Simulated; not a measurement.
# STM images of two layers of Cr₂CO₂ MXene

Constant-current images of two layers of Cr₂CO₂ MXene, simulated with PBE-D3(BJ), 24 × 24 k-points in the plane, at a sample bias of −2 V and +2 V. Heights count from the topmost atom.

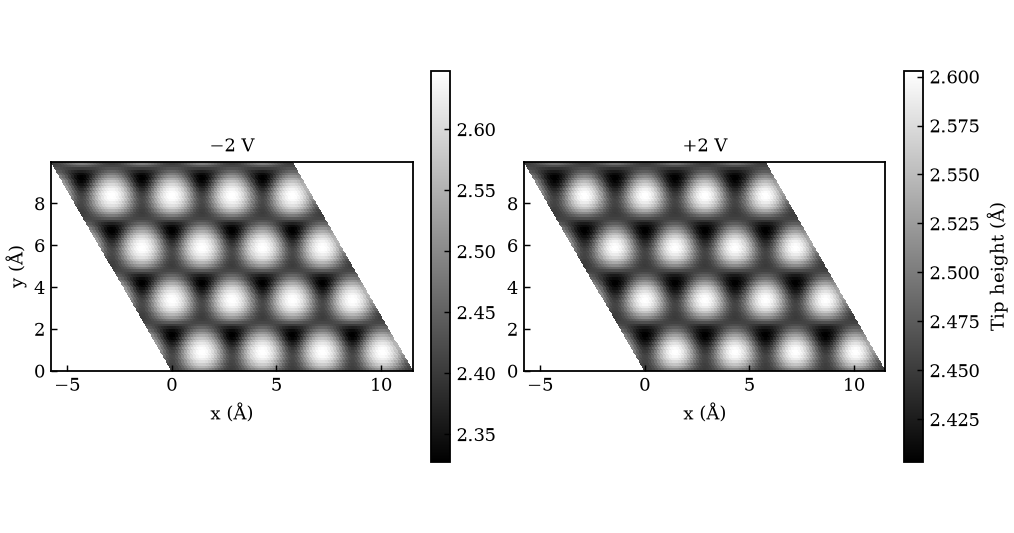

At −2 V, where electrons tunnel out of filled states of the sample, the tip stands highest over an O atom of the outermost layer, and its height varies by 0.32 Å. At +2 V, where electrons tunnel into empty states of the sample, the tip stands highest over an O atom of the outermost layer, and its height varies by 0.20 Å. Both polarities show the maximum at the same kind of site. The images rest on the density of states at the tip's centre (Tersoff–Hamann), without a real tip's shape or forces. The sheet is a model: the run doesn't tell whether it can be made.

Measured cost: 1.9 min on 4 threads of Arm Neoverse V2, shared host (SCF and DOS, PBE-D3(BJ), spin-polarised, Cr2CO2, 10 atoms, k-mesh 24×24×1, cutoff 420 eV).
